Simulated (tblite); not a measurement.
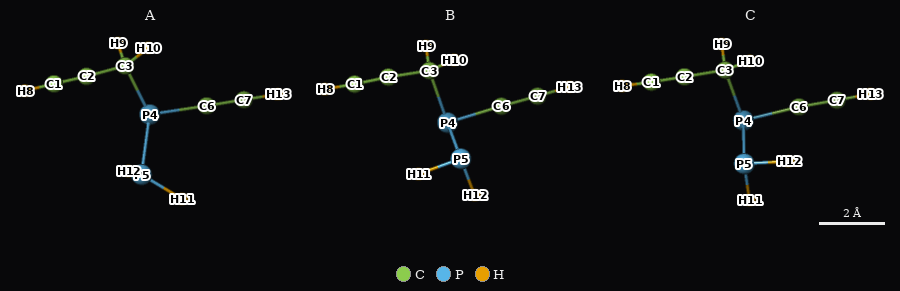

3 geometries from one relaxation of C5H6P2, in shuffled order. Style: ball-and-stick. Shown at a tilt.

The calculation used tblite, GFN2-xTB geometry optimisation, gas phase. 

> Put them in the order of the run, from the start to the converged end.

A, C, B. They are steps 0, 79, 177, at +1.656 eV, +0.120 eV relative to the last. H11 moves most after the best rigid fit: 2.31 Å. Largest moves by element: H 2.31 Å, P 1.04 Å, C 0.23 Å. Near-neighbour distances that change, for instance: P5–H11 1.469 → 1.394 Å, P4–C6 1.828 → 1.767 Å, C3–P4 1.847 → 1.887 Å, C3–H9 1.131 → 1.095 Å. Bond angles that change, for instance: P4–P5–H12 116.4° → 92.5°, H11–P5–H12 112.5° → 92.3°, C3–P4–P5 116.1° → 97.3°. After 177 geometry steps the energy has fallen by 1.656 eV.

The GFN2-xTB geometry optimisation behind this (13 atoms in its input) took 1.6 s of wall time on one thread of AMD EPYC 7R43, with a peak memory of 0.18 GiB. The host was shared with other jobs.
